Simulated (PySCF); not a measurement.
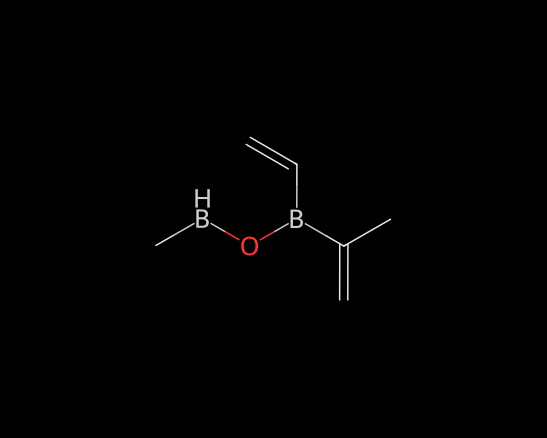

Give its SMILES.

Answer. C=CB(OBC)C(=C)C

Give the formula, hydrogens included.

Answer. C6H12B2O.

An optimisation with GFN2-xTB gave a structure of which point group?

Answer. C1. Other conformers may differ.

More results for the same structure follow; atom numbers are the same in all pictures, views and colours differ. The geometry was computed by an optimisation with GFN2-xTB. No frequency run is at hand to confirm it as a minimum.

**NMR shielding**

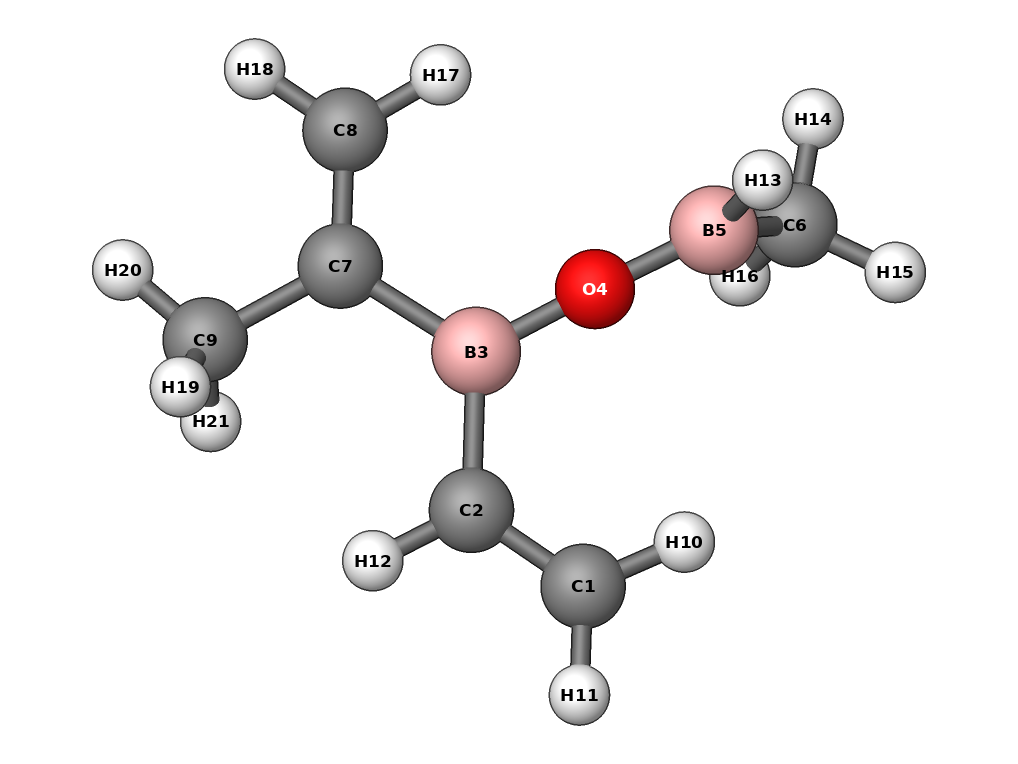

No frequency run is at hand to confirm it as a minimum. Level of theory: GIAO PBE0/pcSseg-1 NMR shielding, non-relativistic, gas phase (PySCF 2.14.0). Principal shieldings σ11 ≤ σ22 ≤ σ33, span Ω = σ33 − σ11, skew κ = 3(σiso − σ22)/Ω.

Give the shielding tensors of the O atoms.

| atom | σ11 | σ22 | σ33 | σiso | Ω | κ |
| --- | --- | --- | --- | --- | --- | --- |
| O4 | −49.9 | 98.8 | 130.2 | 59.7 | 180.2 | −0.65 |

Shieldings and span in ppm.

**Electronic properties**

No frequency run is at hand to confirm it as a minimum. Properties computed with PBE0/pcSseg-1, gas phase (PySCF 2.14.0).

Predict the main results.

- dipole moment: 0.60 D
- HOMO energy (Kohn–Sham orbital): −7.42 eV
- LUMO energy (Kohn–Sham orbital): −1.54 eV
- HOMO–LUMO gap: 5.88 eV

**Quadrupole coupling**

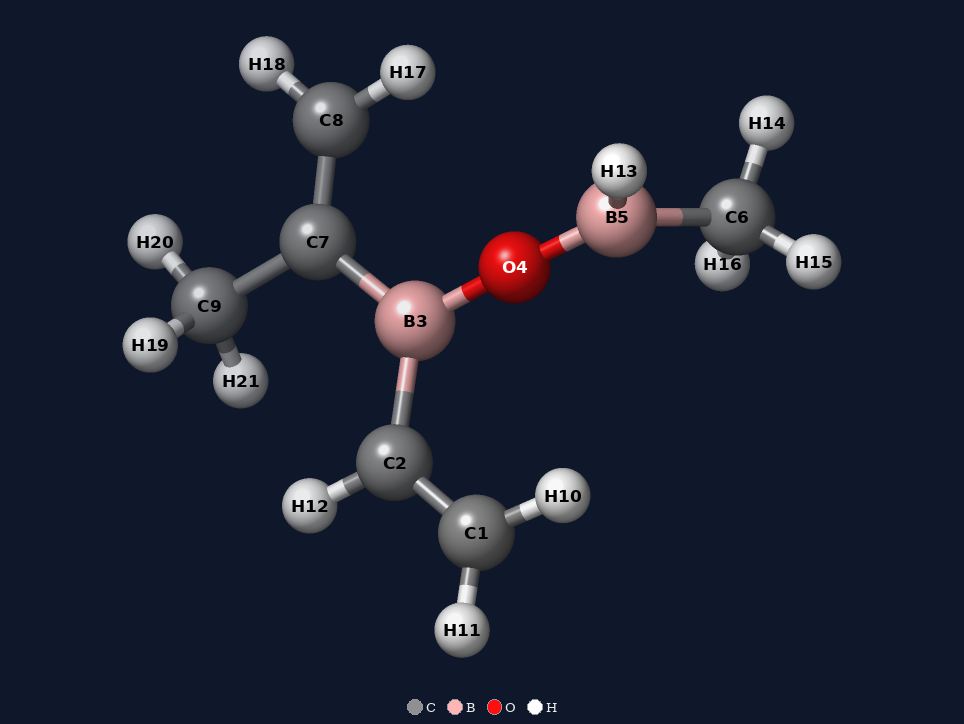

No frequency run is at hand to confirm it as a minimum. Electric field gradients from the ground-state density, PBE0/pcSseg-1 (PySCF 2.14.0), non-relativistic apart from any core potentials.

Give the largest field-gradient component, the quadrupole coupling constant and the asymmetry for 11B at B3 (Q = 40.59 mb), 17O at O4 (Q = −25.6 mb), 11B at B5 (Q = 40.59 mb).

```json
{"atom": "B3", "V_zz (a.u.)": "0.389", "e²qQ/h (MHz)": "3.71", "η": "0.51"}
{"atom": "O4", "V_zz (a.u.)": "0.826", "e²qQ/h (MHz)": "−4.97", "η": "0.31"}
{"atom": "B5", "V_zz (a.u.)": "0.446", "e²qQ/h (MHz)": "4.25", "η": "0.41"}
```

The geometry is semi-empirical. Around B such bond lengths and angles can be off by a tenth of an ångström or more and by several degrees, and values that hang on the shape move with them.

Run time: the PBE0/pcSseg-1 NMR shielding run behind this (21 atoms in its input) needed 47 s of wall time on one thread (processor not recorded).
